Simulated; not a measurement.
# Calculations on BH2Cl2F

## 1. Relaxation

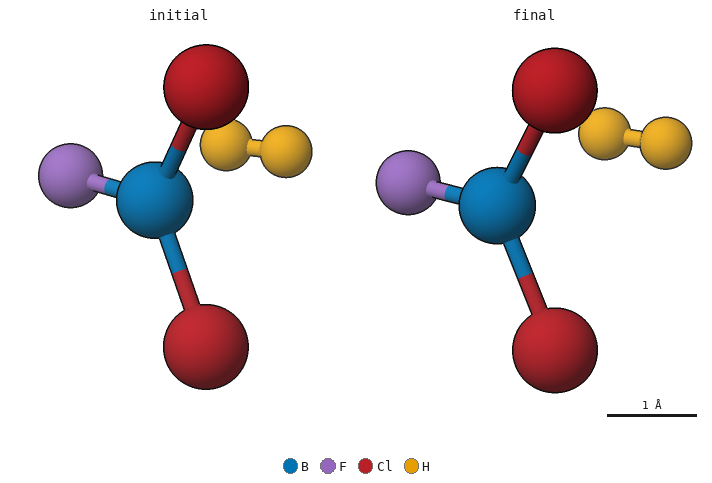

The structure of BH2Cl2F before (left) and after (right) a relaxation, at one scale.

A ball-and-stick model, seen from a free direction.

The run was meant to prepare an end point of a later path (reaction) calculation, from a guessed geometry; whether the relaxed structure still is that end point isn't judged here.

Method: RKS revPBE-D4/def2-SVP. Settings: no spin polarisation; force threshold 0.03 eV/Å; at most 50 steps.

**What changed between the two?**

The energy falls by 0.188 eV in 5 accepted moves (6 points after the start). The largest force component goes from 1.5 to 0.025 eV/Å. The line search rejected the trial step at point 2 of the run, counted from 0. The atom that moves furthest after the best rigid fit is an H atom (0.50 Å). By element the largest moves are H 0.50 Å, F 0.35 Å, B 0.27 Å, Cl 0.17 Å. Among the contacts that change: H–H 0.719 → 0.765 Å. The run took 13 s on 1 thread of Arm Neoverse V2, on a shared host, peak memory 0.13 GiB.

## 2. Relaxation

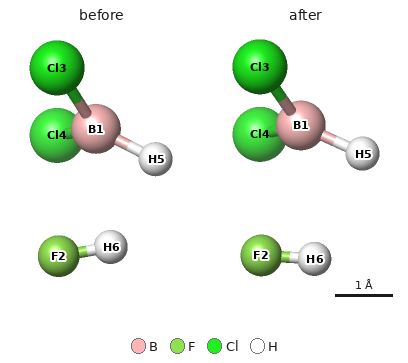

The structure of BH2Cl2F before (left) and after (right) a relaxation, at one scale.

A ball-and-stick model, seen from a free direction.

The run was meant to prepare an end point of a later path (reaction) calculation, from a guessed geometry; whether the relaxed structure still is that end point isn't judged here.

Level of theory: RKS revPBE-D4/def2-SVP. Set-up: no spin polarisation; force threshold 0.03 eV/Å; at most 50 steps.

Question: Summarise the run.

Answer: The atom that moves furthest after the best rigid fit is H6 (0.23 Å). Largest moves by element: H 0.23 Å, B 0.07 Å, Cl 0.03 Å, F 0.03 Å. Some distances before and after: B1–H5 1.201 → 1.213 Å. After 6 accepted moves (8 points after the start) the energy has fallen by 0.93 kJ/mol. Largest force component: 0.35 eV/Å at the start, 0.0051 eV/Å at the end. The line search rejected the trial steps at points 1, 7 of the run, counted from 0. The forces were under the threshold at step 5 (counted from 0), but the run went on from there.

## 3. Path

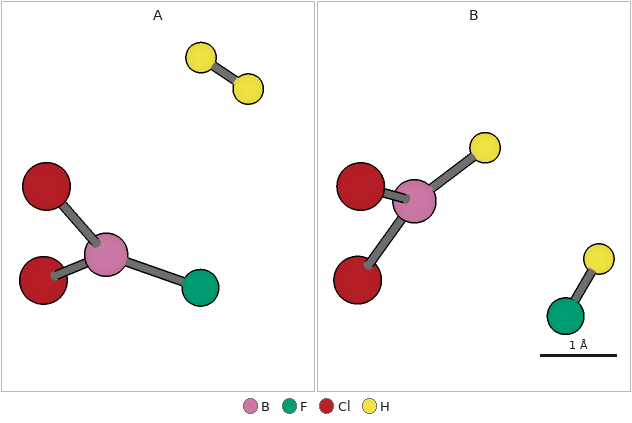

The two relaxed end points of a path for BH2Cl2F, made up at the start of BCl2F and H2. Style: ball-and-stick. Shown from a free direction.

Theory: RKS revPBE-D4/def2-SVP.

Settings: 5 movable images; climbing image; force threshold 0.05 eV/Å; iteration limit 60.

Start:
```xyz
6

B    -0.0068    0.5232   -0.0763
F    -0.0094    0.8313    1.2161
Cl    1.5278    0.3518   -0.9186
Cl   -1.5390    0.2983   -0.9112
H     0.0754   -2.4471    0.8054
H     0.0634   -2.0833    1.4788
```

End:
```xyz
6

B     0.0171   -0.4877   -0.5148
F     0.0164   -0.0150    2.0265
Cl    1.5255    0.3060   -0.9315
Cl   -1.5278    0.2391   -0.9199
H     0.0435   -1.6180   -0.0755
H     0.0367   -0.9504    2.0096
```

**Predict the minimum-energy path and its barrier.**

The highest point, image 4, lies 179.4 kJ/mol above the start and 51.7 kJ/mol above the end; the end is at +127.7 kJ/mol relative to the start. Breaking: B1–F2 (1.33 → 1.66 at the top → 2.58 Å), H5–H6 (0.77 → 1.08 at the top → 2.19 Å). Forming: B1–H5 (3.10 → 1.34 at the top → 1.21 Å), F2–H6 (2.93 → 1.16 at the top → 0.94 Å). The band is converged.

Energies of the converged images:

```json
{"image": "0", "path (Å)": "0.00", "E (kJ/mol)": "0.0"}
{"image": "1", "path (Å)": "0.51", "E (kJ/mol)": "3.5"}
{"image": "2", "path (Å)": "1.03", "E (kJ/mol)": "21.1"}
{"image": "3", "path (Å)": "1.54", "E (kJ/mol)": "86.2"}
{"image": "4", "path (Å)": "2.06", "E (kJ/mol)": "179.4"}
{"image": "5", "path (Å)": "2.64", "E (kJ/mol)": "136.0"}
{"image": "6", "path (Å)": "3.21", "E (kJ/mol)": "127.7"}
```

The geometry at the top of the path:

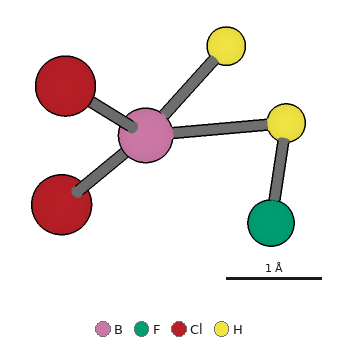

Limits of the set-up: the start holds two separate molecules, 2.9 Å apart at their closest, whose relative position is a soft coordinate.

The run took 4.5 min on 1 thread of Arm Neoverse V2, with other jobs on the host, peak memory 0.12 GiB.
